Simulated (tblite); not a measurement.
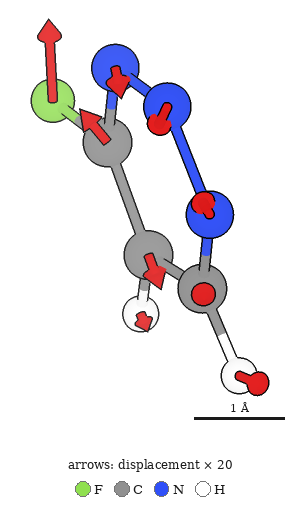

A relaxation of C3H2FN3. The starting structure is drawn; red arrows show the displacements, magnified 20 times. The two geometries are superimposed by the best rigid fit.

Style: ball-and-stick. Shown from a free direction.

Level of theory: GFN2-xTB geometry optimisation, gas phase (tblite). 

### Describe the change and its energy.

Over 12 geometry steps the energy falls by 3.30 kcal/mol. The largest move after the best rigid fit is that of the F atom, 0.055 Å. By element the largest moves are F 0.055 Å, H 0.036 Å, N 0.035 Å, C 0.025 Å. Among the contacts that change: C–C 1.346 → 1.391 Å, C–N 1.345 → 1.318 Å, C–N 1.355 → 1.329 Å, N–N 1.308 → 1.283 Å. Cost: 0.04 s on 1 thread of Arm Neoverse V2, with other jobs on the host.
